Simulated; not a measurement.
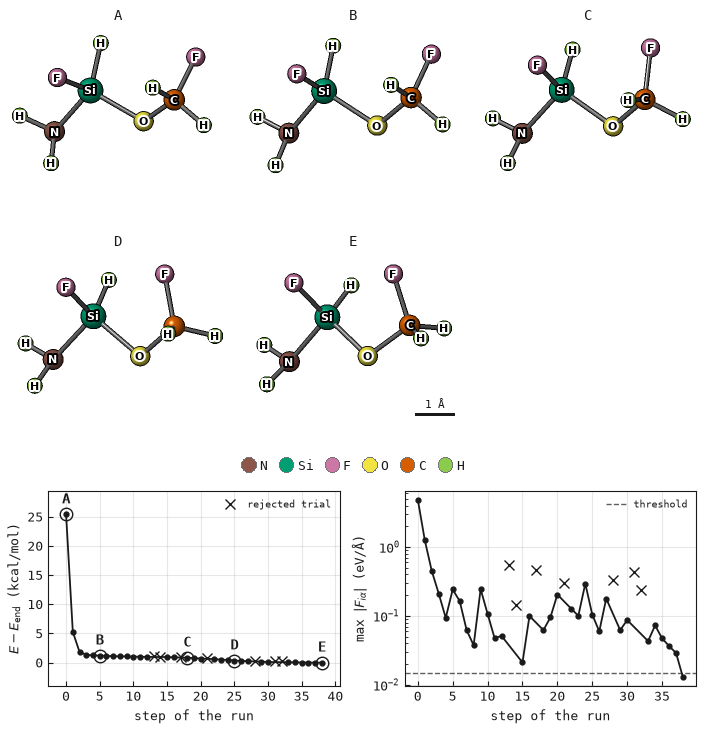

Frames of a relaxation of CH₅F₂NOSi, marked on the history of the run. The picture is a ball-and-stick view, seen at a tilt.

The run was meant to prepare an end point of a later path (torsion) calculation, from a guessed geometry; whether the relaxed structure still is that end point isn't judged here.

The calculation used RKS PBE0-D4/STO-3G. (no spin polarisation; force threshold 0.015 eV/Å; at most 40 steps)

> Describe the path.

The atom that moves furthest after the best rigid fit is an F atom (1.20 Å). By element the largest moves are F 1.20 Å, H 1.10 Å, O 0.61 Å, N 0.12 Å, Si 0.10 Å, C 0.04 Å. Some distances before and after: F–Si 3.005 → 2.496 Å, N–Si 1.642 → 1.745 Å, C–O 1.340 → 1.435 Å, C–H 1.055 → 1.127 Å. Among the angles between lasting bonds that change: Si–O–C 119.9° → 108.1°, N–Si–F 103.1° → 111.8°, N–Si–O 107.9° → 102.1°. Among other motions, groups turn about C–O by about 90°, O–Si by about 25°. After 31 accepted moves (38 points after the start) the energy has fallen by 25.4 kcal/mol. Largest force component: 4.9 eV/Å at the start, 0.013 eV/Å at the end. The line search rejected the trial steps at points 13, 14, 17, 21, 28, 31, 32 of the run, counted from 0. From step 0 to 5: an H atom moves most (0.40 Å), energy −24.2 kcal/mol. From step 5 to 18: an F atom moves most (0.53 Å), energy −0.37 kcal/mol. From step 18 to 25: an F atom moves most (0.43 Å), energy −0.48 kcal/mol. From step 25 to 38: H atoms move most (0.46 Å), energy −0.36 kcal/mol.

```csv
step,"E − E(0), kcal/mol","largest force component, eV/Å",note
0,0.00,4.8654,
1,-20.13,1.2550,
2,-23.57,0.4481,
3,-24.04,0.2103,
4,-24.17,0.0937,
5,-24.19,0.2420,
6,-24.25,0.1641,
7,-24.30,0.0621,
8,-24.32,0.0375,
9,-24.34,0.2447,
10,-24.37,0.1070,
11,-24.39,0.0477,
13,-24.32,0.5395,rejected
14,-24.38,0.1440,rejected
16,-24.49,0.0998,
17,-24.44,0.4646,rejected
19,-24.62,0.0953,
20,-24.70,0.2042,
22,-24.79,0.1267,
23,-24.89,0.1003,
25,-25.04,0.1045,
26,-25.10,0.0597,
28,-25.15,0.3315,rejected
29,-25.23,0.0621,
31,-25.10,0.4348,rejected
32,-25.17,0.2362,rejected
34,-25.37,0.0727,
35,-25.38,0.0474,
37,-25.40,0.0291,
38,-25.40,0.0128,
```

Limits of the set-up: STO-3G is a minimal basis, so the numbers are rough.

The PBE0-D4/STO-3G relaxation behind this (11 atoms in its input) took 3.9 min of wall time on one thread of AMD EPYC (Zen 3), with a peak memory of 0.19 GiB. The command was `dft run input.yaml --threads 1 --pin off --max-ram 2048MiB --backend cpu --events-out ev --progress --plain --runs-dir out`. The host was shared, and the program was a development build.
